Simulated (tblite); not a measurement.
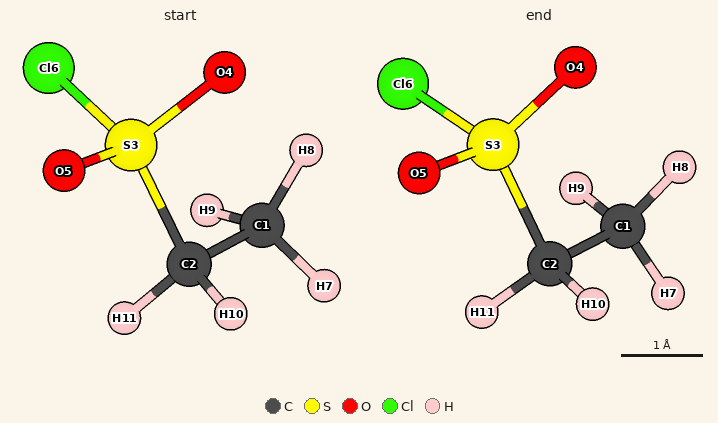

The structure of C2H5ClO2S before (left) and after (right) a relaxation, at one scale.

The picture is a ball-and-stick view, seen from a free direction.

Computed with GFN2-xTB geometry optimisation, gas phase in tblite 0.8.0. 

**What changed between the two?**

After 67 geometry steps the energy has fallen by 15.7 kcal/mol. H9 moves most after the best rigid fit: 0.31 Å. Largest moves by element: H 0.31 Å, Cl 0.21 Å, O 0.15 Å, S 0.07 Å, C 0.03 Å. Some distances before and after: S3–O4 1.528 → 1.426 Å, S3–O5 1.480 → 1.427 Å, C2–H11 1.129 → 1.085 Å, C1–H9 1.122 → 1.087 Å. Among the angles between lasting bonds that change: O4–S3–O5 109.1° → 118.8°, O5–S3–Cl6 114.3° → 106.6°, S3–C2–H10 112.0° → 104.6°. Cost: 0.43 s on 1 thread of Intel(R) Xeon(R) 6975P-C, on a shared host.
